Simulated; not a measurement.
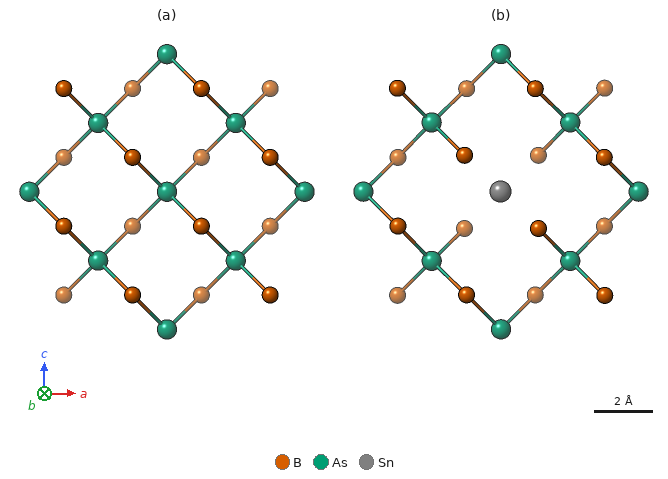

Left: perfect BAs. Right: the same region with one point defect, after relaxing the atoms in a supercell of 64 sites. The picture is a ball-and-stick view of the atoms within 6.0 Å of one point, in a slice 3.4 Å thick across the line of sight, seen along the b axis.

All numbers below come from DFT, PBEsol, PAW, plane waves. Set-up: plane-wave cutoff 420 eV; k-point mesh 1 × 1 × 1; mesh shifted by (0.25, 0.25, 0.25); collinear spin. Fermi-Dirac smearing of 0.01 eV. The axes drawn are those of the host's conventional cell.

Q: What kind of defect was made?

A: An arsenic atom is replaced by tin.

The charge state of the cell is 0.

Q: What does the relaxation do around it?

A: In the host the As atom has 4 B at 2.06 Å; the Sn atom ends with 4 B at 2.19 to 2.24 Å. Of the host's atoms, a boron atom moves furthest from its site, by 0.16 Å. The cell's net moment is 0.99 μB.

Run time: the PBEsol relaxation behind this (64 atoms in its input) took 8.4 s on one NVIDIA GB300 GPU, with 8 threads of Arm Neoverse V2. The machine was shared with other jobs. The program was a development build.
